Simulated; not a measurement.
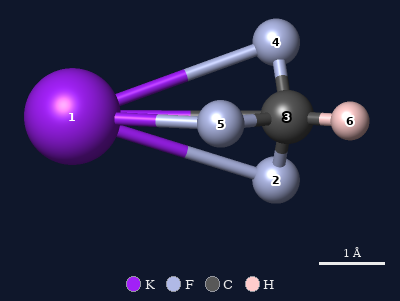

Starting structure of CHF₃K (charge +1) (coarse preliminary run). A ball-and-stick model, seen face on.

The calculation used an electronic-structure code, RKS PBE-D4/def2-SVP.

Input file:
```yaml
crystal:
  periodic: [false, false, false]
  atoms:
    - {symbol: K, position_ang: [-0.063300, 0.010400, -2.699200]}
    - {symbol: F, position_ang: [1.057800, 0.761600, 0.421100]}
    - {symbol: C, position_ang: [0.015300, -0.022200, 0.621200]}
    - {symbol: F, position_ang: [-1.081500, 0.695900, 0.473000]}
    - {symbol: F, position_ang: [0.019000, -0.908300, -0.407600]}
    - {symbol: H, position_ang: [0.052700, -0.537400, 1.591500]}
basis:
  gaussian: {orbitals: def2-SVP}
total_charge: 1
hamiltonian: {xc: pbe, dispersion: d4}
relax: {f_tol: 0.03, max_steps: 250}
```

Run as
```bash
dft run in.yaml --threads 4 --pin off --events-out ev --progress --plain --max-ram 9574MiB
```

### Where does the relaxation end?

The energy falls by 10.1 kJ/mol in 10 geometry steps. Largest force component: 1.2 eV/Å at the start, 0.027 eV/Å at the end. The largest move after the best rigid fit is that of F5, 0.45 Å. By element the largest moves are F 0.45 Å, K 0.41 Å, H 0.28 Å, C 0.08 Å. Near-neighbour distances that change, for instance: K1–F5 2.470 → 2.982 Å, K1–F2 3.400 → 3.002 Å, K1–F4 3.401 → 3.007 Å, K1–C3 3.321 → 3.226 Å. Among the angles between lasting bonds that change: K1–F5–C3 117.4° → 87.7°, K1–C3–H6 152.6° → 179.3°, K1–C3–F5 41.3° → 67.5°. The run took 9 s on 4 threads of Arm Neoverse V2 (shared host).

History of the run:

```json
{"step": "0", "E − E(0), kJ/mol": "0.00", "largest force component, eV/Å": "1.1733"}
{"step": "1", "E − E(0), kJ/mol": "-7.45", "largest force component, eV/Å": "0.4081"}
{"step": "2", "E − E(0), kJ/mol": "-8.11", "largest force component, eV/Å": "0.1009"}
{"step": "3", "E − E(0), kJ/mol": "-8.19", "largest force component, eV/Å": "0.0970"}
{"step": "4", "E − E(0), kJ/mol": "-8.35", "largest force component, eV/Å": "0.1405"}
{"step": "5", "E − E(0), kJ/mol": "-8.43", "largest force component, eV/Å": "0.5650"}
{"step": "6", "E − E(0), kJ/mol": "-9.58", "largest force component, eV/Å": "0.2977"}
{"step": "7", "E − E(0), kJ/mol": "-10.04", "largest force component, eV/Å": "0.0673"}
{"step": "8", "E − E(0), kJ/mol": "-10.04", "largest force component, eV/Å": "0.0672"}
{"step": "9", "E − E(0), kJ/mol": "-10.07", "largest force component, eV/Å": "0.1231"}
{"step": "10", "E − E(0), kJ/mol": "-10.13", "largest force component, eV/Å": "0.0273"}
```

The structure at the end:

```xyz
6

K    -0.0708    0.4072   -2.5881
F     1.0720    0.6413    0.1776
C     0.0164   -0.0943    0.5975
F    -1.1015    0.5748    0.2322
F     0.0342   -1.2492   -0.1103
H     0.0496   -0.2798    1.6910
```

After the run, drawn alike:

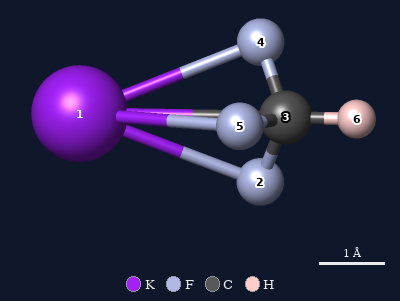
